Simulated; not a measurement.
# Run report: BH$_{2}$ClOF$_{2}$, molecular dynamics (part 5 of 5)

Continued. System: BH$_{2}$ClOF$_{2}$. Method: RKS r2SCAN-D4/def2-SVP. It belongs to a series of runs on one base structure; here: dynamics from the highest image of the converged band.

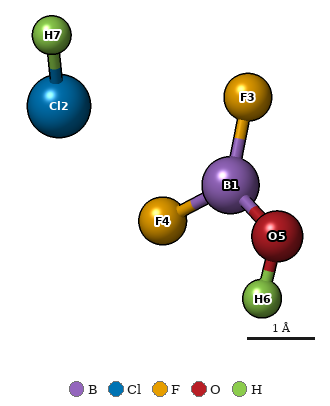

**Figure 1.** The geometry at step 180 of the log (ball-and-stick view, seen at a tilt; atoms are numbered from 1 in the order of the input).

Trajectory as extended XYZ, continued
```
7
Properties=species:S:1:pos:R:3:forces:R:3 step=158 time_fs=79.0 energy=-20702.37200 temperature=1150.3
B     0.0765   -0.6368   -0.4794   -0.4906   2.5519  -0.7263
Cl   -0.0736    0.3991    2.5580    0.2742   0.0760   0.5481
F     1.1574    0.1425   -0.5540   -0.2665  -0.4617   0.0828
F    -1.1065   -0.0128   -0.7006    0.5721  -0.4983   0.3262
O     0.1819   -1.9277   -0.3008    0.4411  -1.6207   0.4314
H    -0.6368   -2.4170   -0.1884   -0.1941   0.0326  -0.0775
H     0.6806    0.4717    3.6248   -0.3361  -0.0796  -0.5847
7
Properties=species:S:1:pos:R:3:forces:R:3 step=160 time_fs=80.0 energy=-20702.37549 temperature=1155.7
B     0.0715   -0.6420   -0.4948    0.0051   2.6858  -0.5475
Cl   -0.0751    0.4040    2.5695    0.2725   0.0823   0.5223
F     1.1644    0.1423   -0.5565   -0.6635  -0.7112   0.0515
F    -1.1086   -0.0155   -0.7006    0.5268  -0.4773   0.2471
O     0.1823   -1.9336   -0.3108    0.3587  -1.4979   0.3465
H    -0.6430   -2.4178   -0.2222   -0.1672   0.0070  -0.0584
H     0.6934    0.5020    3.6230   -0.3325  -0.0887  -0.5615
7
Properties=species:S:1:pos:R:3:forces:R:3 step=162 time_fs=81.0 energy=-20702.38185 temperature=1165.4
B     0.0665   -0.6447   -0.5106    0.4879   2.5644  -0.3228
Cl   -0.0765    0.4089    2.5811    0.1730   0.0729   0.3682
F     1.1710    0.1419   -0.5590   -0.9965  -0.9000   0.0081
F    -1.1103   -0.0185   -0.7004    0.4423  -0.4220   0.1601
O     0.1829   -1.9403   -0.3205    0.1923  -1.2590   0.2385
H    -0.6508   -2.4186   -0.2566   -0.0682   0.0252  -0.0427
H     0.7030    0.5315    3.6159   -0.2309  -0.0815  -0.4094
7
Properties=species:S:1:pos:R:3:forces:R:3 step=164 time_fs=82.0 energy=-20702.38598 temperature=1171.6
B     0.0619   -0.6452   -0.5268    0.9433   2.2241  -0.0639
Cl   -0.0778    0.4139    2.5928   -0.0062   0.0430   0.1217
F     1.1772    0.1409   -0.5615   -1.2640  -1.0293  -0.0441
F    -1.1119   -0.0217   -0.7001    0.3280  -0.3371   0.0694
O     0.1836   -1.9478   -0.3300   -0.0183  -0.9119   0.1041
H    -0.6592   -2.4191   -0.2913    0.0668   0.0645  -0.0228
H     0.7105    0.5602    3.6050   -0.0496  -0.0532  -0.1645
7
Properties=species:S:1:pos:R:3:forces:R:3 step=166 time_fs=83.0 energy=-20702.38271 temperature=1166.6
B     0.0582   -0.6438   -0.5430    1.3530   1.7243   0.2143
Cl   -0.0792    0.4188    2.6045   -0.2193  -0.0041  -0.1505
F     1.1827    0.1395   -0.5639   -1.4666  -1.1030  -0.1016
F    -1.1133   -0.0251   -0.6998    0.1976  -0.2314  -0.0205
O     0.1843   -1.9558   -0.3395   -0.2141  -0.4716  -0.0528
H    -0.6670   -2.4190   -0.3263    0.1838   0.0933   0.0048
H     0.7175    0.5884    3.5925    0.1656  -0.0076   0.1064
7
Properties=species:S:1:pos:R:3:forces:R:3 step=168 time_fs=84.0 energy=-20702.37165 temperature=1149.6
B     0.0556   -0.6408   -0.5589    1.6930   1.1349   0.4952
Cl   -0.0806    0.4238    2.6162   -0.3956  -0.0537  -0.3600
F     1.1874    0.1375   -0.5665   -1.6049  -1.1263  -0.1610
F    -1.1145   -0.0286   -0.6995    0.0693  -0.1168  -0.1053
O     0.1849   -1.9641   -0.3491   -0.3443   0.0328  -0.2204
H    -0.6731   -2.4180   -0.3613    0.2386   0.0885   0.0373
H     0.7261    0.6165    3.5810    0.3439   0.0407   0.3141
7
Properties=species:S:1:pos:R:3:forces:R:3 step=170 time_fs=85.0 energy=-20702.35685 temperature=1126.8
B     0.0546   -0.6367   -0.5745    1.9347   0.5212   0.7629
Cl   -0.0821    0.4287    2.6278   -0.4624  -0.0830  -0.4282
F     1.1913    0.1349   -0.5691   -1.6792  -1.1049  -0.2190
F    -1.1158   -0.0322   -0.6992   -0.0357  -0.0074  -0.1812
O     0.1853   -1.9724   -0.3587   -0.3857   0.5598  -0.3830
H    -0.6769   -2.4162   -0.3959    0.2155   0.0455   0.0680
H     0.7379    0.6450    3.5724    0.4128   0.0689   0.3805
7
Properties=species:S:1:pos:R:3:forces:R:3 step=172 time_fs=86.0 energy=-20702.34182 temperature=1103.5
B     0.0552   -0.6323   -0.5894    2.0497  -0.0664   1.0046
Cl   -0.0838    0.4336    2.6393   -0.3854  -0.0739  -0.3320
F     1.1944    0.1318   -0.5718   -1.6887  -1.0436  -0.2726
F    -1.1170   -0.0357   -0.6991   -0.0965   0.0838  -0.2459
O     0.1854   -1.9804   -0.3686   -0.3489   1.0632  -0.5274
H    -0.6787   -2.4139   -0.4298    0.1319  -0.0217   0.0911
H     0.7536    0.6742    3.5673    0.3379   0.0585   0.2822
7
Properties=species:S:1:pos:R:3:forces:R:3 step=174 time_fs=87.0 energy=-20702.32653 temperature=1079.8
B     0.0577   -0.6278   -0.6034    2.0159  -0.5929   1.2108
Cl   -0.0855    0.4386    2.6507   -0.1909  -0.0245  -0.1178
F     1.1967    0.1281   -0.5747   -1.6327  -0.9464  -0.3190
F    -1.1184   -0.0392   -0.6990   -0.0969   0.1470  -0.2987
O     0.1853   -1.9877   -0.3788   -0.2731   1.4958  -0.6468
H    -0.6793   -2.4119   -0.4629    0.0320  -0.0869   0.1057
H     0.7725    0.7038    3.5649    0.1456   0.0080   0.0659
7
Properties=species:S:1:pos:R:3:forces:R:3 step=176 time_fs=88.0 energy=-20702.31005 temperature=1054.4
B     0.0620   -0.6239   -0.6163    1.8227  -1.0394   1.3753
Cl   -0.0873    0.4434    2.6621    0.0512   0.0491   0.1284
F     1.1981    0.1239   -0.5777   -1.5112  -0.8171  -0.3557
F    -1.1197   -0.0427   -0.6991   -0.0289   0.1769  -0.3403
O     0.1851   -1.9941   -0.3894   -0.2067   1.8202  -0.7423
H    -0.6795   -2.4107   -0.4950   -0.0329  -0.1231   0.1167
H     0.7927    0.7336    3.5631   -0.0941  -0.0665  -0.1822
7
Properties=species:S:1:pos:R:3:forces:R:3 step=178 time_fs=89.0 energy=-20702.29406 temperature=1029.7
B     0.0679   -0.6209   -0.6279    1.4754  -1.3985   1.4959
Cl   -0.0891    0.4484    2.6735    0.2649   0.1221   0.3269
F     1.1987    0.1194   -0.5809   -1.3267  -0.6595  -0.3808
F    -1.1211   -0.0461   -0.6994    0.1049   0.1739  -0.3720
O     0.1847   -1.9994   -0.4005   -0.1821   2.0183  -0.8189
H    -0.6800   -2.4106   -0.5259   -0.0312  -0.1158   0.1314
H     0.8120    0.7627    3.5596   -0.3052  -0.1406  -0.3824
7
Properties=species:S:1:pos:R:3:forces:R:3 step=180 time_fs=90.0 energy=-20702.28227 temperature=1011.5
B     0.0752   -0.6192   -0.6383    0.9960  -1.6702   1.5722
Cl   -0.0908    0.4533    2.6850    0.3946   0.1720   0.4294
F     1.1987    0.1145   -0.5843   -1.0852  -0.4785  -0.3935
F    -1.1224   -0.0493   -0.6999    0.2921   0.1428  -0.3955
O     0.1843   -2.0035   -0.4120   -0.1962   2.0956  -0.8797
H    -0.6807   -2.4116   -0.5556    0.0309  -0.0703   0.1536
H     0.8285    0.7904    3.5524   -0.4322  -0.1914  -0.4865
7
Properties=species:S:1:pos:R:3:forces:R:3 step=182 time_fs=91.0 energy=-20702.27735 temperature=1003.9
B     0.0833   -0.6189   -0.6472    0.4211  -1.8564   1.6057
Cl   -0.0924    0.4583    2.6966    0.4108   0.1824   0.4196
F     1.1981    0.1093   -0.5879   -0.7978  -0.2805  -0.3937
F    -1.1236   -0.0525   -0.7006    0.5126   0.0911  -0.4119
O     0.1837   -2.0064   -0.4241   -0.2150   2.0748  -0.9215
H    -0.6812   -2.4133   -0.5838    0.1137  -0.0085   0.1799
H     0.8408    0.8164    3.5407   -0.4456  -0.2028  -0.4782
7
Properties=species:S:1:pos:R:3:forces:R:3 step=184 time_fs=92.0 energy=-20702.27891 temperature=1006.3
B     0.0917   -0.6203   -0.6547   -0.2014  -1.9548   1.5988
Cl   -0.0939    0.4633    2.7083    0.3078   0.1454   0.3062
F     1.1971    0.1041   -0.5917   -0.4825  -0.0758  -0.3823
F    -1.1245   -0.0557   -0.7015    0.7435   0.0273  -0.4219
O     0.1829   -2.0080   -0.4367   -0.1957   1.9821  -0.9369
H    -0.6806   -2.4151   -0.6103    0.1681   0.0427   0.2019
H     0.8490    0.8404    3.5245   -0.3397  -0.1668  -0.3658
7
Properties=species:S:1:pos:R:3:forces:R:3 step=186 time_fs=93.0 energy=-20702.28385 temperature=1013.8
B     0.1000   -0.6235   -0.6608   -0.8174  -1.9561   1.5552
Cl   -0.0953    0.4684    2.7201    0.1051   0.0635   0.1186
F     1.1959    0.0987   -0.5957   -0.1648   0.1216  -0.3617
F    -1.1250   -0.0588   -0.7026    0.9625  -0.0411  -0.4255
O     0.1821   -2.0084   -0.4499   -0.1112   1.8343  -0.9187
H    -0.6784   -2.4165   -0.6349    0.1599   0.0638   0.2113
H     0.8540    0.8629    3.5048   -0.1340  -0.0859  -0.1794
7
Properties=species:S:1:pos:R:3:forces:R:3 step=188 time_fs=94.0 energy=-20702.28910 temperature=1022.0
B     0.1076   -0.6284   -0.6655   -1.3740  -1.8456   1.4794
Cl   -0.0967    0.4735    2.7319   -0.1467  -0.0459  -0.0910
F     1.1945    0.0935   -0.5999    0.1268   0.2953  -0.3347
F    -1.1250   -0.0620   -0.7039    1.1514  -0.1075  -0.4226
O     0.1812   -2.0077   -0.4637    0.0364   1.6318  -0.8654
H    -0.6747   -2.4173   -0.6575    0.0856   0.0496   0.2050
H     0.8578    0.8846    3.4834    0.1205   0.0224   0.0293
7
Properties=species:S:1:pos:R:3:forces:R:3 step=190 time_fs=95.0 energy=-20702.29471 temperature=1030.7
B     0.1139   -0.6349   -0.6689   -1.8247  -1.6059   1.3754
Cl   -0.0981    0.4786    2.7437   -0.3662  -0.1483  -0.2555
F     1.1933    0.0884   -0.6042    0.3642   0.4290  -0.3045
F    -1.1245   -0.0652   -0.7054    1.2963  -0.1669  -0.4130
O     0.1803   -2.0060   -0.4779    0.2146   1.3576  -0.7835
H    -0.6702   -2.4176   -0.6781   -0.0267   0.0110   0.1879
H     0.8627    0.9065    3.4623    0.3424   0.1235   0.1931
7
Properties=species:S:1:pos:R:3:forces:R:3 step=192 time_fs=96.0 energy=-20702.30374 temperature=1044.7
B     0.1187   -0.6428   -0.6710   -2.1351  -1.2235   1.2478
Cl   -0.0996    0.4836    2.7555   -0.4660  -0.2018  -0.3166
F     1.1922    0.0835   -0.6087    0.5252   0.5095  -0.2734
F    -1.1233   -0.0685   -0.7072    1.3879  -0.2150  -0.3963
O     0.1796   -2.0036   -0.4927    0.3720   0.9847  -0.6866
H    -0.6660   -2.4178   -0.6969   -0.1281  -0.0295   0.1711
H     0.8708    0.9295    3.4429    0.4442   0.1757   0.2541
7
Properties=species:S:1:pos:R:3:forces:R:3 step=194 time_fs=97.0 energy=-20702.31760 temperature=1066.1
B     0.1215   -0.6518   -0.6721   -2.2867  -0.6979   1.1017
Cl   -0.1013    0.4886    2.7671   -0.3987  -0.1787  -0.2573
F     1.1914    0.0788   -0.6134    0.5978   0.5300  -0.2424
F    -1.1214   -0.0719   -0.7091    1.4207  -0.2480  -0.3728
O     0.1790   -2.0005   -0.5078    0.4610   0.4924  -0.5901
H    -0.6629   -2.4183   -0.7140   -0.1726  -0.0490   0.1662
H     0.8830    0.9542    3.4260    0.3785   0.1512   0.1948
7
Properties=species:S:1:pos:R:3:forces:R:3 step=196 time_fs=98.0 energy=-20702.33234 temperature=1088.7
B     0.1223   -0.6615   -0.6722   -2.2777  -0.0479   0.9428
Cl   -0.1030    0.4935    2.7787   -0.1875  -0.0836  -0.1120
F     1.1909    0.0745   -0.6182    0.5832   0.4927  -0.2112
F    -1.1188   -0.0754   -0.7112    1.3919  -0.2619  -0.3425
O     0.1788   -1.9971   -0.5233    0.4644  -0.1162  -0.5038
H    -0.6615   -2.4193   -0.7296   -0.1429  -0.0377   0.1776
H     0.8988    0.9803    3.4108    0.1684   0.0546   0.0492
7
Properties=species:S:1:pos:R:3:forces:R:3 step=198 time_fs=99.0 energy=-20702.34158 temperature=1102.9
B     0.1211   -0.6712   -0.6714   -2.1207   0.6816   0.7773
Cl   -0.1048    0.4985    2.7903    0.0890   0.0494   0.0565
F     1.1907    0.0704   -0.6230    0.4950   0.4085  -0.1785
F    -1.1154   -0.0791   -0.7136    1.3000  -0.2524  -0.3062
O     0.1788   -1.9938   -0.5391    0.4049  -0.8013  -0.4286
H    -0.6614   -2.4206   -0.7435   -0.0611  -0.0057   0.1992
H     0.9161    1.0068    3.3961   -0.1072  -0.0802  -0.1197
7
Properties=species:S:1:pos:R:3:forces:R:3 step=200 time_fs=100.0 energy=-20702.34301 temperature=1105.2
B     0.1180   -0.6802   -0.6699   -1.8371   1.4159   0.6124
Cl   -0.1066    0.5034    2.8019    0.3408   0.1765   0.1916
F     1.1907    0.0664   -0.6280    0.3548   0.2944  -0.1427
F    -1.1115   -0.0829   -0.7160    1.1442  -0.2143  -0.2646
O     0.1791   -1.9910   -0.5552    0.3311  -1.4865  -0.3595
H    -0.6619   -2.4219   -0.7554    0.0248   0.0230   0.2181
H     0.9324    1.0326    3.3802   -0.3585  -0.2090  -0.2553
```

The run was set up as follows.

The input
```yaml
crystal:
  periodic: [false, false, false]
  atoms:
    - { symbol: B, position_ang: [0.05224, -0.303393, -0.059085] }
    - { symbol: Cl, position_ang: [-0.039361, 0.177987, 2.102461] }
    - { symbol: F, position_ang: [1.172472, 0.233759, -0.508658] }
    - { symbol: F, position_ang: [-1.118045, 0.028099, -0.598987] }
    - { symbol: O, position_ang: [0.157248, -1.725855, 0.361681] }
    - { symbol: H, position_ang: [-0.664182, -2.20079, 0.153849] }
    - { symbol: H, position_ang: [0.089127, -1.239405, 1.509441] }
basis:
  gaussian: { orbitals: def2-SVP }
hamiltonian:
  xc: r2scan
  dispersion: d4
md:
  timestep: 0.5
  n_steps: 200
  ensemble: nve
  temperature: 300.0
  initial_velocities: maxwell_boltzmann
  seed: 7152
```

Command:
```bash
dft run input.yaml --threads 2 --pin off --max-ram 3072MiB --backend cpu --events-out ev --progress --plain --runs-dir out
```

Key numbers

| quantity | value |
| --- | --- |
| outcome | finished |
| mean temperature over the second half | 1071 K |
| trajectory | 200 steps, 100 fs |
| ensemble | nve |
| temperature in the input | 300.0 K |
| time step | 0.5 fs |
| potential energy (last step) | −20702.3430 eV |
| mean-field energy (last step) | −20702.3176 eV |
| largest force (length of the vector) (last step) | 2.399 eV/Å |
| hardware | 2 threads of Intel Xeon @ 2.50GHz (Skylake/Cascade Lake), 64 GiB of memory available, shared host |
| wall time | 6.7 min (CPU time 13 min) |
| peak memory | 0.16 GiB |

Notes

So short a trajectory is not equilibrated.
